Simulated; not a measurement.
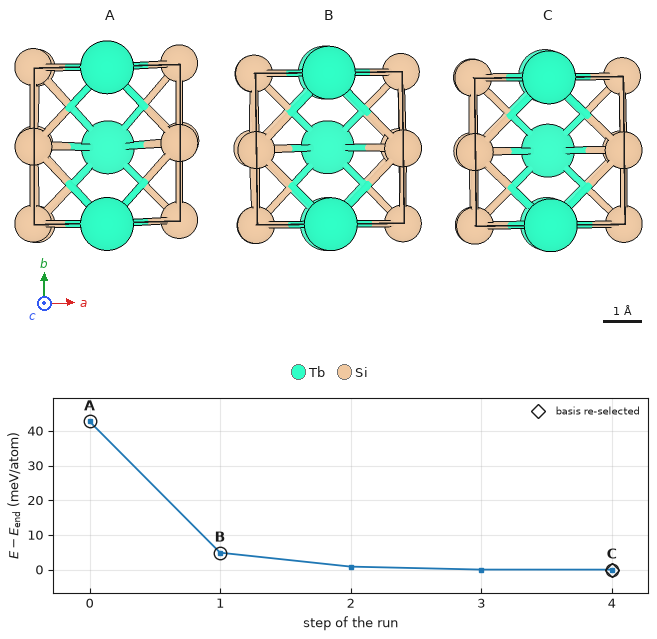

Frames of a relaxation of a crystal of TbSi2 (a generated structure, set up in P1) (coarse preliminary run), marked on the history of the run. The picture is a ball-and-stick view of the cell of the calculation, seen along the c axis.

The calculation used an electronic-structure code, DFT PBE, scalar-relativistic, plane waves, PAW; 4f electrons in the core of a trivalent norm-conserving potential.

Input
```yaml
crystal:
  lattice:
    - [0.0757128578, -0.0139221067, -3.9250712025]
    - [2.0854428043, -3.6578123273, -0.0515004896]
    - [-6.2694181512, -3.6653696913, 0.1047403174]
  atoms:
    - { symbol: Tb, position: [0.4976887563, -0.0061883832, 0.9974138517] }
    - { symbol: Tb, position: [0.5027637339, 0.4829293723, 0.5011893103] }
    - { symbol: Si, position: [0.9932901014, 0.4991160514, 0.8248098226] }
    - { symbol: Si, position: [1.0143939863, 0.0029036789, 0.3403348484] }
    - { symbol: Si, position: [-0.0083734576, 0.0077101248, 0.6599392833] }
    - { symbol: Si, position: [1.0002368797, 0.5135291558, 0.1763128837] }
basis:
  ecutwfc: 690
kpoints:
  mp_grid: { grid: [6, 6, 4] }
hamiltonian:
  xc: pbe
  pseudopotentials:
    kind: paw
    paw: { Tb: "pseudopotentials/pbe/nc/lanthanide_3plus/Tb.nc.paw" }
scf:
  occupations: { method: gaussian, width: 0.2 }
  lower_state_search: "off"
output:
  forces: true
  stress: true
  eigenvalues: true
relax:
  adjacent_minimum: "off"
  f_tol: 0.025
  max_steps: 60
  cell: { stress_tol: 0.25 }
```

Command:
```bash
dft run input.yaml --threads 1 --pin off --max-ram 2560MiB --backend cpu --events-out ev --progress --plain --runs-dir out
```

Question: Describe the path.

Answer: The atom that moves furthest relative to the cell is Si6 (0.11 Å along [0 −1 −1]). By element the largest moves are Si 0.11 Å, Tb 0.07 Å. Cell: a 3.926 → 4.001 Å (+1.9 %), b 4.211 → 3.976 Å (−5.6 %), c 7.263 → 7.292 Å (+0.4 %), α 89.4° → 90.0°, β 91.7° → 90.0°, γ 88.6° → 90.0°. Volume −3.3 %. Near-neighbour distances that change, for instance: Tb1–Si6 3.240 → 3.063 Å, Si3–Si6 2.554 → 2.385 Å, Tb2–Si3 2.997 → 3.166 Å, Tb1–Si6 (another image) 3.208 → 3.064 Å. The space group (tolerance 0.01 Å) goes from P1 (No. 1) to Cmmm (No. 65). After 3 accepted moves (4 points after the start) the energy has fallen by 42.7 meV per atom. Largest force component: 0.65 eV/Å at the start, 0.0072 eV/Å at the end. The pressure goes from −2.59 to 0.05 GPa. The SCF was repeated once at an unchanged geometry on a basis and grid sized afresh for the cell, which shifted the energy by less than 0.05 meV per atom at most. From step 0 to 1: Tb2 moves most (0.10 Å), volume −3.2 %, energy −37.8 meV per atom. From step 1 to 4: Si6 moves most (0.03 Å), volume −0.1 %, energy −4.9 meV per atom.

```csv
step,"E − E(0), meV/atom","largest force component, eV/Å","pressure, GPa","volume, Å³/atom",note
0,0.00,0.6487,-2.59,19.995,
1,-37.82,0.2989,-0.23,19.352,
2,-41.83,0.0658,-0.32,19.430,
3,-42.69,0.0072,0.04,19.331,
4,-42.70,0.0072,0.05,19.331,"same geometry, new basis"
```

Time and hardware: the PBE cell relaxation behind this (6 atoms in its input) took 3.2 min of wall time on one thread of Arm Neoverse V2, with a peak memory of 0.64 GiB. The host was shared, so the time is rough. The program was a development build.
